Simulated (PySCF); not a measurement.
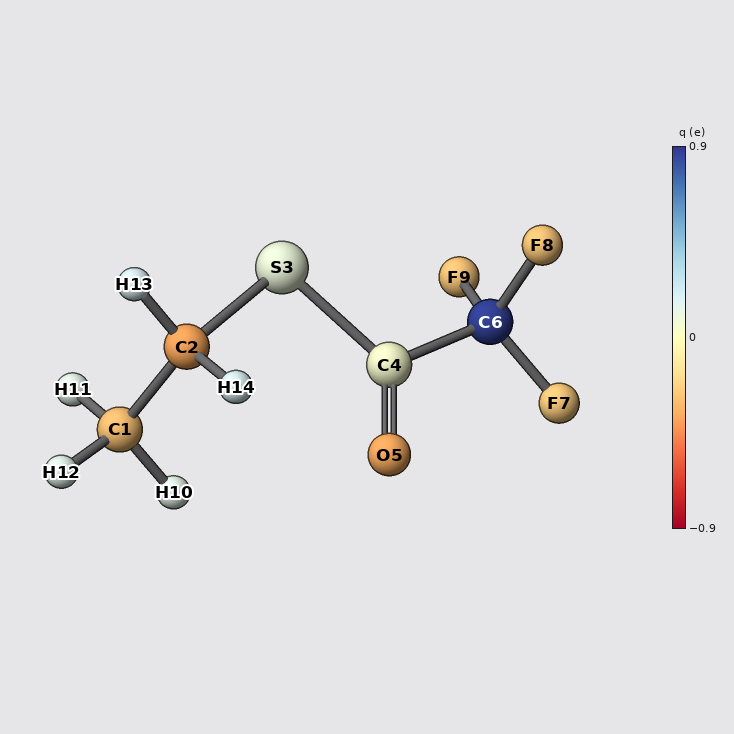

Atoms are coloured by their Mulliken charges. Computed geometry: PBE0-D3(BJ)/def2-SVP optimisation. No frequency run is at hand to confirm it as a minimum. Level of theory: PBE0/pcSseg-1 in chloroform (IEF-PCM) (PySCF 2.14.0).

List the Mulliken charges.

```csv
atom,value (e)
C1,−0.28
C2,−0.37
S3,0.09
C4,0.04
O5,−0.36
C6,0.85
F7,−0.25
F8,−0.26
F9,−0.26
H10,0.14
H11,0.13
H12,0.14
H13,0.18
H14,0.18
```

Mulliken values depend strongly on the basis set and can even reverse the polarity of a bond.

Cost: the PBE0/pcSseg-1 NMR shielding run behind this (14 atoms in its input) took 26 s on one thread (processor not recorded).
